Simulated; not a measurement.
System: Hf4O3.

```yaml
crystal:
  lattice:
    - [4.62379, 0.00000, 0.00000]
    - [0.00000, 4.62379, 0.00000]
    - [0.00000, 0.00000, 4.96105]
  atoms:
    - { symbol: Hf, position: [0.25342, 0.25342, 0.25782] }
    - { symbol: Hf, position: [0.74658, 0.74658, 0.25782] }
    - { symbol: Hf, position: [0.74658, 0.25342, 0.74218] }
    - { symbol: Hf, position: [0.25342, 0.74658, 0.74218] }
    - { symbol: O, position: [0.00000, 0.00000, 0.00000] }
    - { symbol: O, position: [0.00000, 0.00000, 0.50000] }
    - { symbol: O, position: [0.50000, 0.50000, 0.00000] }
```

Space group P-42m; a cell that goes back to a database of computed crystals (as listed there, or changed since), not necessarily the ambient phase; a generated structure, not necessarily the stable one; changed on purpose from its base cell (volume × 0.91, shape and atoms relaxed); computed pressure about 17 GPa in this cell.

Computed with DFT PBE, scalar-relativistic, plane waves, PAW.

> What can the converged valence pseudo-density and electron localisation function tell about the bonding?

Hf–O (2.05 Å): the density is about 0.84 e/Å³ at the midpoint; the ELF peaks at about 0.80 in the valence shell of O, 0.6 Å from its nucleus, and drops to about 0.20 between the two atoms; no localised pair shows between them.
Hf–O (2.09 Å): ρ is about 0.75 e/Å³ halfway; the ELF peaks at about 0.80 in the valence shell of O, 0.6 Å from its nucleus, and drops to about 0.20 between the two atoms: no localised pair shows between them.
The ELF has a maximum of about 0.80 in the space between the atoms, 2.0 Å from four Hf atoms, on no atom or two-centre bond.

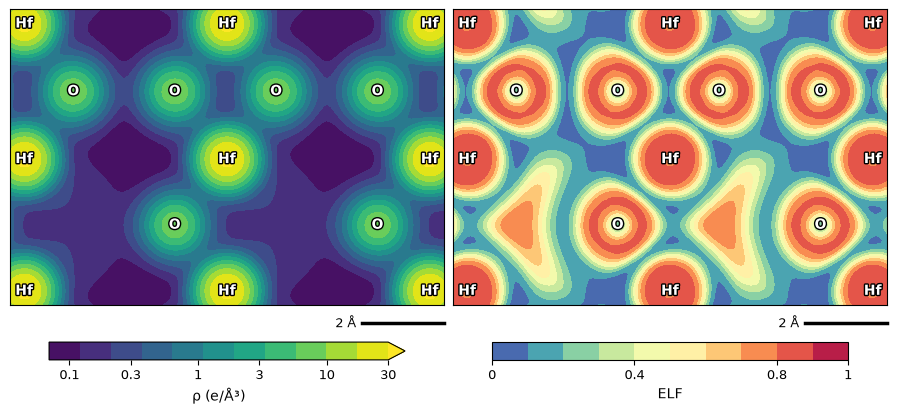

Computed valence pseudo-density and electron localisation function on the (11̄0) plane of the conventional cell, in this order. 

Time and hardware: the PBE fixed-volume relaxation behind this (7 atoms in its input) took 3.7 min (wall time) on one thread of Arm Neoverse V2, with a peak memory of 0.51 GiB. Command: `dft run input.yaml --threads 1 --pin off --max-ram 2560MiB --backend cpu --events-out ev --progress --plain --runs-dir out`. The host was shared, and the program was a development build.
